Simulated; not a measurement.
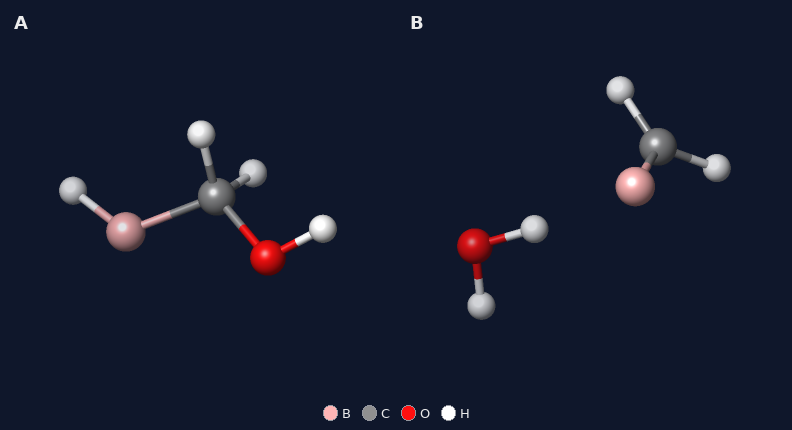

2 stationary structures of one formula. State: neutral, doublet. Geometries: PBE0-D4/def2-TZVP. Electronic energies: UHF-CCSD(T) (frozen core)/def2-TZVPP, without zero-point energy. No frequency run is at hand to confirm each as a minimum. Each is one conformer, not always the lowest.

### Rank them by energy, lowest first.

A is lowest (Cs); B lies 99.4 kJ/mol above it (C1).

Give E(B) − E(A) in kJ/mol at these levels too: PBE-D4/def2-TZVPP; PBE0-D4/def2-TZVP; UHF-CCSD(T) (frozen core)/def2-TZVPP; PBE0-D4/def2-TZVPP; B3LYP-D4/def2-TZVPP; r2SCAN-D4/def2-TZVPP; ωB97M-V/def2-TZVPP.

```json
{"level": "PBE-D4/def2-TZVPP", "E(B) − E(A) (kJ/mol)": "+107.2"}
{"level": "PBE0-D4/def2-TZVP", "E(B) − E(A) (kJ/mol)": "+121.0"}
{"level": "UHF-CCSD(T) (frozen core)/def2-TZVPP", "E(B) − E(A) (kJ/mol)": "+99.4"}
{"level": "PBE0-D4/def2-TZVPP", "E(B) − E(A) (kJ/mol)": "+117.1"}
{"level": "B3LYP-D4/def2-TZVPP", "E(B) − E(A) (kJ/mol)": "+105.7"}
{"level": "r2SCAN-D4/def2-TZVPP", "E(B) − E(A) (kJ/mol)": "+106.6"}
{"level": "ωB97M-V/def2-TZVPP", "E(B) − E(A) (kJ/mol)": "+109.7"}
```

The determinant isn't a pure spin state (⟨S²⟩ up to 0.90).

Cost: 14 timed runs behind this (inputs of 7 atoms) needed 2 s to 2.1 min of wall time each (median 5.2 s), on 2 threads of Arm Neoverse V1. Of these: PBE-D4/def2-TZVPP (2 runs), 2 to 2.7 s each; PBE0-D4/def2-TZVP, 2.1 min. The times give a sense of scale, and aren't a controlled comparison. The hosts were shared with other jobs. The program was a development build.
